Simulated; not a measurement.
# Y (model cell, started as body-centred cubic): a soft mode frozen in, part 2 of 3

Wanted: the energy along a soft mode of Y (model cell, started as body-centred cubic) and the structure at the end.

DFT PBE, scalar-relativistic, plane waves, PAW; PAW set soft_1.

So far, highest frequency on the path or at a solved wavevector (cm⁻¹): step 2 (phonons on a q mesh) 138. Also lowest frequency on the path (cm⁻¹): step 2 -68.1.

This is not the structure that Y takes at ambient pressure and room temperature (hexagonal, No. 194); it is a model or a phase of other conditions.

### Step 6. Relaxation from the frozen mode

Starting from the lowest point found, all atoms and the cell are let go, so that strain and other modes of the same symmetry can join in.

Contents of input.yaml:

```yaml
crystal:
  lattice:
    - [-2.0199948569, 2.0199948569, 2.0199948569]
    - [0.0, -4.0399897138, 4.0399897138]
    - [6.0599845707, 2.0199948569, 2.0199948569]
  atoms:
    - { symbol: "Y", position: [-0.057643555, 0.0, 0.0088869399] }
    - { symbol: "Y", position: [0.807643555, 0.5, 0.2411130601] }
    - { symbol: "Y", position: [0.557643555, 0.0, 0.4911130601] }
    - { symbol: "Y", position: [0.192356445, 0.5, 0.7588869399] }
kpoints:
  mp_grid: { grid: [12, 8, 6] }
hamiltonian:
  xc: pbe
  pseudopotentials: { kind: paw, paw: { folder: soft_1 } }
scf:
  occupations: { method: methfessel_paxton, width: 0.2 }
output:
  forces: true
  stress: true
  eigenvalues: true
  write_density: true
  write_potential: true
  elf: true
  volumetric_format: npy
relax:
  adjacent_minimum: "off"
  f_tol: 0.002
  max_steps: 120
  cell: { stress_tol: 0.03 }
```

Command:

```console
$ dft run input.yaml --threads 8 --pin off --max-ram 16384MiB --backend cpu --events-out ev --progress --plain --runs-dir out
```

Numbers of over 12 decimals in the logs are rounded to 6 here.

What it wrote:

```text
[...]
Crystal: 4 atoms, lattice volume = 131.878 Å³
Basis set: ecut = 420 eV, 2565 PW (Γ), exchange–correlation on 48×80×90 points (8 copies of the dense FFT grid, shifted against one another)
Bands: 27, of which v1, the nominal top of the filled ones, is band 22 counted from 1 (21 counted from 0)
Symmetry: 4 space group operations
[...]
k-points: 190 of 576
[...]
SCF iter   1: F=—  HF=-15394.470756 eV  |F-HF|=—  |Δ(HF+E_count)|=         —  Δρ=1.60e-2  dr2=8.03e-1  ethr=3.10e-3  ⟨swp⟩=4.7  Hψ=20526  notcnv=0
[...]
SCF iter   7: F=-15394.309908 eV  HF=-15394.309908 eV  |F-HF|=1.95e-9  |Δ(HF+E_count)|=  9.82e-11  S|Δr|=    0.00e0  Δρ=2.64e-6  dr2=1.27e-8  ethr=2.27e-10  ⟨swp⟩=9.8  Hψ=33392  notcnv=0
SCF 1 converged in 7 iterations: F = -15394.309908 eV  dr2 = 1.27e-8
[...]
relax step   1: F+E_penalty+E_count = -15394.30990820 eV  Δ(F+E_penalty+E_count) = +0.000e0 eV  max|allowed force component| = 1.771e-1 eV/Å  Δτ_max = 0.0000 Å  P = -0.145 GPa  Ω = 131.878 Å³  (7 SCF iters, dr2 threshold 1.00e-7 eV, accepted)
Crystal: 4 atoms, lattice volume = 131.726 Å³
Basis set: ecut = 420 eV, 2553 PW (Γ), exchange–correlation on 48×80×90 points (8 copies of the dense FFT grid, shifted against one another)
[...]
iter 1 solved again at ethr=3.57e-5 eV; its pass at ethr=3.10e-3 eV (dr2=1.57e-2 eV) is discarded
[...]
SCF iter   6: F=-15394.448737 eV  HF=-15394.448737 eV  |F-HF|=1.51e-9  |Δ(HF+E_count)|=   4.25e-8  S|Δr|=    0.00e0  Δρ=4.30e-6  dr2=2.41e-8  ethr=9.09e-10  ⟨swp⟩=9.6  Hψ=34681  notcnv=0
SCF 2 converged in 6 iterations: F = -15394.448737 eV  dr2 = 2.41e-8
relax step   2: F+E_penalty+E_count = -15394.44873684 eV  Δ(F+E_penalty+E_count) = -1.388e-1 eV  max|allowed force component| = 2.230e-1 eV/Å  Δτ_max = 0.1523 Å  P = -0.364 GPa  Ω = 131.726 Å³  energy of the carried Pulay correction = +4.683e-6 eV  (6 SCF iters, dr2 threshold 4.00e-7 eV, accepted)
Crystal: 4 atoms, lattice volume = 131.351 Å³
Basis set: ecut = 420 eV, 2545 PW (Γ), exchange–correlation on 48×80×90 points (8 copies of the dense FFT grid, shifted against one another)
[...]
SCF iter   6: F=-15394.542558 eV  HF=-15394.542558 eV  |F-HF|=5.27e-9  |Δ(HF+E_count)|=   8.07e-8  S|Δr|=    0.00e0  Δρ=3.45e-6  dr2=1.22e-8  ethr=8.03e-10  ⟨swp⟩=5.9  Hψ=32855  notcnv=0
SCF 3 converged in 6 iterations: F = -15394.542558 eV  dr2 = 1.22e-8
relax step   3: F+E_penalty+E_count = -15394.54255834 eV  Δ(F+E_penalty+E_count) = -9.382e-2 eV  max|allowed force component| = 3.162e-1 eV/Å  Δτ_max = 0.1951 Å  P = -0.325 GPa  Ω = 131.351 Å³  energy of the carried Pulay correction = +1.631e-5 eV  (6 SCF iters, dr2 threshold 4.00e-7 eV, accepted)
[...]
relax step   4: F+E_penalty+E_count = -15394.58542525 eV  Δ(F+E_penalty+E_count) = -4.287e-2 eV  max|allowed force component| = 9.743e-2 eV/Å  Δτ_max = 0.1147 Å  P = +0.426 GPa  Ω = 128.846 Å³  energy of the carried Pulay correction = +9.539e-5 eV  (5 SCF iters, dr2 threshold 4.00e-7 eV, accepted)
[...]
relax step   5: F+E_penalty+E_count = -15394.59446628 eV  Δ(F+E_penalty+E_count) = -9.041e-3 eV  max|allowed force component| = 1.792e-2 eV/Å  Δτ_max = 0.0360 Å  P = -0.179 GPa  Ω = 131.023 Å³  energy of the carried Pulay correction = +2.652e-5 eV  (5 SCF iters, dr2 threshold 4.00e-7 eV, accepted)
[...]
relax step   6: F+E_penalty+E_count = -15394.59554195 eV  Δ(F+E_penalty+E_count) = -1.076e-3 eV  max|allowed force component| = 5.785e-3 eV/Å  Δτ_max = 0.0157 Å  P = -0.001 GPa  Ω = 130.425 Å³  energy of the carried Pulay correction = +4.525e-5 eV  (5 SCF iters, dr2 threshold 1.69e-7 eV, accepted)
[...]
relax step   7: F+E_penalty+E_count = -15394.59563459 eV  Δ(F+E_penalty+E_count) = -9.264e-5 eV  max|allowed force component| = 8.991e-4 eV/Å  Δτ_max = 0.0052 Å  P = +0.001 GPa  Ω = 130.434 Å³  energy of the carried Pulay correction = +4.495e-5 eV  (5 SCF iters, dr2 threshold 3.92e-9 eV, accepted)
Basis set: ecut = 420 eV, 2529 PW (Γ), exchange–correlation on 48×80×96 points (8 copies of the dense FFT grid, shifted against one another)
[...]
SCF iter   4: F=-15394.595593 eV  HF=-15394.595593 eV  |F-HF|=5.46e-12  |Δ(HF+E_count)|=  8.73e-11  S|Δr|=    0.00e0  Δρ=6.90e-8  dr2=5.54e-12  ethr=1.00e-12  ⟨swp⟩=5.9  Hψ=21179  notcnv=0
SCF 8 converged in 4 iterations: F = -15394.595593 eV  dr2 = 5.54e-12
relax step   8: F+E_penalty+E_count = -15394.59559265 eV  Δ(F+E_penalty+E_count) = +4.194e-5 eV  max|allowed force component| = 9.148e-4 eV/Å  Δτ_max = 0.0000 Å  P = +0.000 GPa  Ω = 130.434 Å³  stress off target by 5.56e-3 GPa  SCF on the basis re-selected at this cell (its energy is not comparable with the rows above)  (4 SCF iters)
basis re-selected at this cell: Δ(F+E_penalty+E_count) = +4.194e-5 eV, ΔP = -0.000 GPa vs the last step (what re-selecting the basis moved, of the pressure what is left beyond the Pulay correction that the steps carried, after the strain that the cell walked since its last selection, with what the two solves' SCF thresholds leave and, on support functions, any second-order correction that the steps lacked; it is no measure of the basis error at this ecutwfc). The dense FFT grid was sized anew with the basis: this SCF ran on 24×40×48 points, the steps before it on 24×40×45, so part of this shift can come from that change (see relax.cell in the input reference). [rest of the remark cut]
SCF converged after 4 iterations
[...]
Free energy (F): -15394.595593 eV
[...]
Internal energy: -15394.586887 eV  (E = F + TS)
E sigma→0 (E₀):  -15394.593416 eV
Entropy (-TS):   -0.008706 eV (-2.176 meV/atom)
Fermi energy:    9.408312 eV
[...]
--- Forces (eV/Å), atoms counted from 1 ---
  atom   1  Y      0.00032550    -0.00079696    -0.00079696
  atom   2  Y     -0.00032550     0.00079696     0.00079696
  atom   3  Y     -0.00091484     0.00040231     0.00040231
  atom   4  Y      0.00091484    -0.00040231    -0.00040231
  max |Σ_I F_I| component: 2.17e-19 eV/Å
--- Stress (GPa, compression-positive) ---
        0.004780      -0.001251      -0.001251
       -0.001251      -0.001794       0.003322
       -0.001251       0.003322      -0.001794
  P = ⅓ Tr σ = 0.0004 GPa (0.004 kbar)
--- Band table (eV; the first three rows and the last of 190) ---
  k-point 0: bands = [... 18 lower, 8.0468, 8.3116, 9.1417, 9.4177, 9.7583, 9.9467, 10.5910, 11.0229, ... 1 higher]
  k-point 1: bands = [... 18 lower, 7.7987, 8.6091, 9.2182, 9.3965, 9.9284, 10.0376, 10.4610, 10.8640, ... 1 higher]
  k-point 2: bands = [... 18 lower, 8.1265, 8.6327, 9.3883, 9.4363, 9.9883, 10.1415, 10.3017, 10.8204, ... 1 higher]
  k-point 189: bands = [... 18 lower, 8.5180, 8.5180, 9.1801, 9.1801, 9.5446, 9.5446, 10.5866, 10.5866, ... 1 higher]
--- Relaxed structure (7 steps of the walk, 7 accepted, 1 SCFs on fresh bases) ---
  F+E_penalty+E_count = -15394.59559265 eV   max|allowed force component| = 9.148e-4 eV/Å   (the final SCF, on the basis selected at the relaxed cell)
  cell:  # Å, volume = 130.4343 Å³
    - [-2.177700, 1.985378, 1.985378]
    - [-6.938893903907228e-18, -3.930757, 3.930757]
    - [6.304512, 1.871084, 1.871084]
  atoms:
    - { symbol: Y, position: [-0.189453, -6.938893903907228e-18, -0.00429611] }
    - { symbol: Y, position: [0.939453, 0.5, 0.254296] }
    - { symbol: Y, position: [0.548742, 0.0, 0.473003] }
    - { symbol: Y, position: [0.201258, 0.5, 0.776997] }
```

Wall time 47 s (8 threads of Arm Neoverse V1, shared host); peak memory 0.88 GiB.

Step by step:

```csv
step,energy less that of the first step (eV),largest force component (eV/Å),pressure (GPa),volume (Å³)
1,0.0000,0.1771,-0.15,131.88
2,-0.1388,0.2230,-0.36,131.73
3,-0.2326,0.3162,-0.32,131.35
4,-0.2755,0.0974,0.43,128.85
5,-0.2846,0.0179,-0.18,131.02
6,-0.2856,0.0058,0.00,130.42
7,-0.2857,0.0009,0.00,130.43
8*,-0.2857,0.0009,0.00,130.43
```

Relaxation steps marked * repeat the geometry before them on a plane-wave basis chosen anew for their cell, so energy and pressure can jump there.

Forces are held to the 4 operations that the run works with; a distortion that breaks them can't arise in this run.

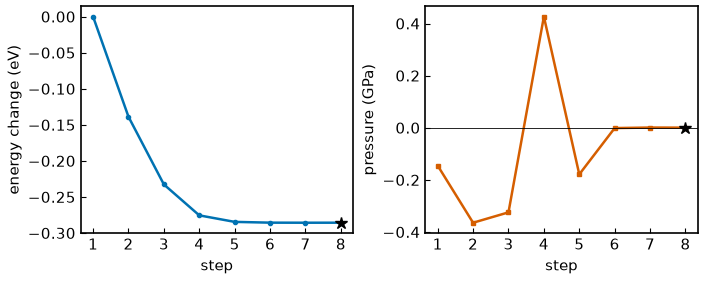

Energy and pressure along the relaxation. Stars mark steps on a basis chosen anew.

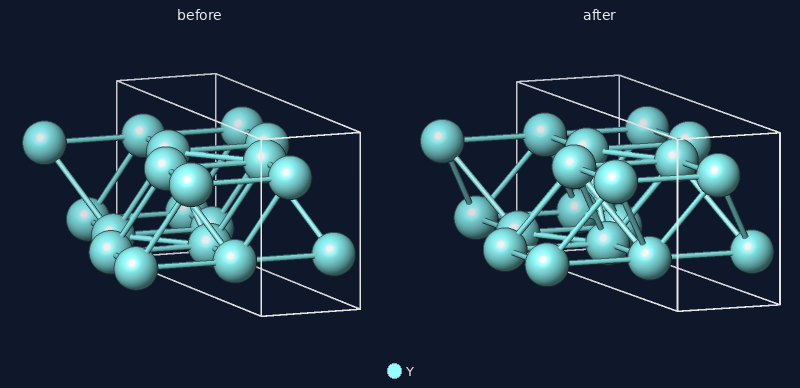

The structure before and after the relaxation, drawn at the same scale.

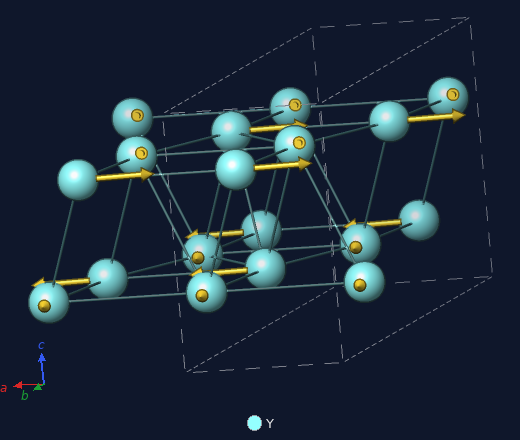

Displacements in the relaxation, exaggerated, measured against the changing cell; the longest in the cell stands for 0.45 Å. 2×1×1 conventional cells are drawn. Some periodic images of atoms are drawn too.

```csv
cell as run,before,after,change
a (Å),3.499,3.553,+1.6 %
b (Å),5.713,5.559,-2.7 %
c (Å),6.700,6.837,+2.1 %
β (°),100.02,105.03,+5.0 %
volume (Å³/atom),32.97,32.61,-1.1 %
```

The atoms that moved most (Å, as changes of fractional coordinates times the final cell):

```csv
atom,dx,dy,dz,length
Y1,0.204,-0.286,-0.286,0.453
Y2,-0.204,0.286,0.286,0.453
Y4,0.095,0.052,0.052,0.120
Y3,-0.095,-0.052,-0.052,0.120
```

The relaxed structure:

```xyz
4
Lattice="-2.1777 1.9854 1.9854 0.0000 -3.9308 3.9308 6.3045 1.8711 1.8711" Properties=species:S:1:pos:R:3 pbc="T T T"
Y     0.3855   -0.3842   -0.3842
Y    -0.4426    0.3756    4.3064
Y     1.7871    1.9745    1.9745
Y     4.4603   -0.1120    3.8188
```

This step gave:

- pressure: 3.97e-4 GPa
- volume per atom: 32.61 Å³

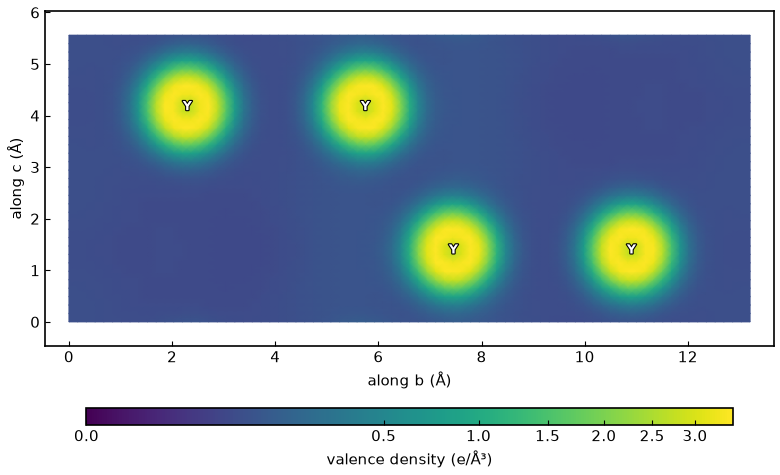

Valence density in the bc plane of the conventional cell at fractional x = 0.000, with atoms of Y within 0.2 Å of it. It is the smooth field of the valence electrons, not physical close to the nuclei. The colour scale is stretched toward low values.

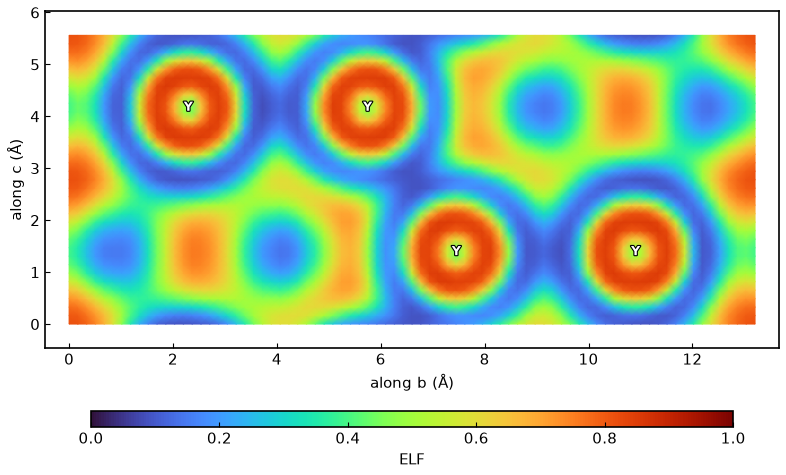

ELF in the bc plane of the conventional cell at fractional x = 0.000, with atoms of Y within 0.2 Å of it. It is the smooth field of the valence electrons, not physical close to the nuclei.

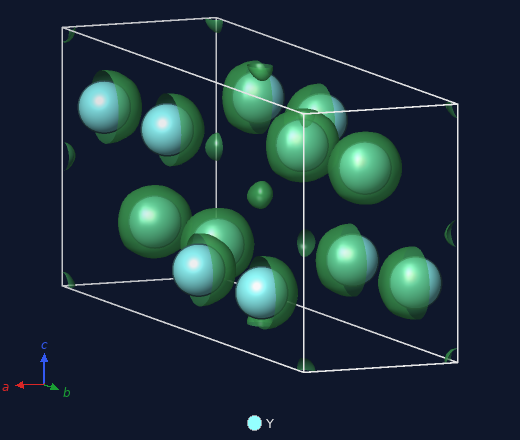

Surface of ELF = 0.78.

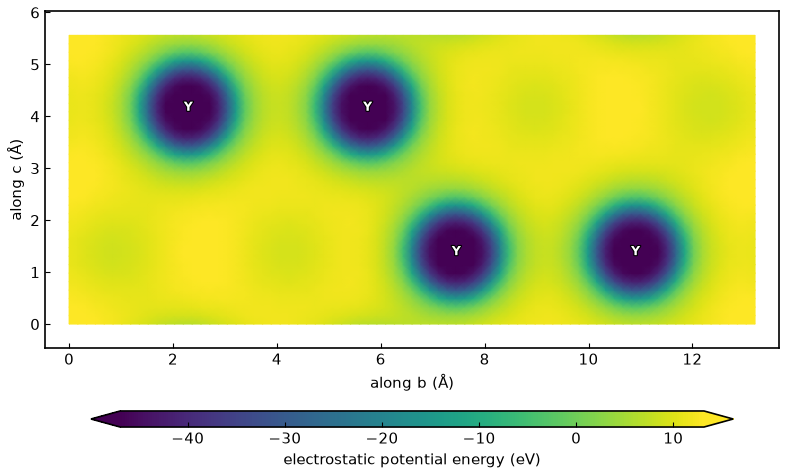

Electrostatic potential energy in the bc plane of the conventional cell at fractional x = 0.000, with atoms of Y within 0.2 Å of it. With pseudopotentials it is smooth inside the atoms' cores, unlike the true potential.

The distorted start has space group P2_1/m; the relaxation ends in Cmcm.

### Step 7. The new phase in its own primitive cell

The relaxed structure is symmetrised, reduced to its primitive cell and relaxed tightly, as its phonons need.

Contents of input.yaml:

```yaml
crystal:
  lattice:
    - [1.7766424097, -6.6034482095, 0.0]
    - [1.7766424097, 6.6034482095, 0.0]
    - [0.0, 0.0, 5.5589301699]
  atoms:
    - { symbol: "Y", position: [0.5648431258, 0.4351568742, 0.75] }
    - { symbol: "Y", position: [0.4351568742, 0.5648431258, 0.25] }
    - { symbol: "Y", position: [0.8261934282, 0.1738065718, 0.75] }
    - { symbol: "Y", position: [0.1738065718, 0.8261934282, 0.25] }
kpoints:
  mp_grid: { grid: [12, 12, 8] }
hamiltonian:
  xc: pbe
  pseudopotentials: { kind: paw, paw: { folder: soft_1 } }
scf:
  occupations: { method: methfessel_paxton, width: 0.2 }
output:
  forces: true
  stress: true
  eigenvalues: true
relax:
  adjacent_minimum: "off"
  f_tol: 0.001
  max_steps: 60
  cell: { stress_tol: 0.01 }
```

What it wrote:

```text
[...]
Crystal: 4 atoms, lattice volume = 130.434 Å³
Basis set: ecut = 420 eV, 2529 PW (Γ), exchange–correlation on 96×96×80 points (8 copies of the dense FFT grid, shifted against one another)
Bands: 27, of which v1, the nominal top of the filled ones, is band 22 counted from 1 (21 counted from 0)
Symmetry: 8 space group operations
[...]
k-points: 215 of 1152
[...]
--- Relaxed structure (3 steps of the walk, 3 accepted, 1 SCFs on fresh bases) ---
[...]
cell:  # Å, volume = 130.4559 Å³
    - [1.776540, -6.605665, 0.0]
    - [1.776540, 6.605665, 0.0]
    - [0.0, 0.0, 5.558302]
  atoms:
    - { symbol: Y, position: [0.564652, 0.435348, 0.75] }
    - { symbol: Y, position: [0.435348, 0.564652, 0.25] }
    - { symbol: Y, position: [0.826036, 0.173964, 0.75] }
    - { symbol: Y, position: [0.173964, 0.826036, 0.25] }
[key lines of the parts left out:]
SCF converged after 4 iterations
Free energy (F): -15394.595601 eV
Fermi energy:    9.405679 eV
P = ⅓ Tr σ = -0.0014 GPa (-0.014 kbar)
```

The job ended after 20 s (8 threads; peak memory 0.96 GiB).

Little changed from the start: no atom moved by 0.005 Å and no cell edge by 0.1 %.

Numbers from this step:

* pressure: -0.001386 GPa

The largest force component left is 0.50 meV/Å and the pressure is -0.001 GPa, within the tolerances set. The cell now holds 32.61 Å³/atom.

(Continued in part 3 of 3.)

[Logs are printed without paths, hosts, clocks, repeated set-up lines and the standing remarks that a program may print on its own settings, such as how far it seeks lower states.]

[Hosts, paths, dates, database ids (printed as entryN), source tags and the programs' standing remarks are cut or masked in the printed files.]
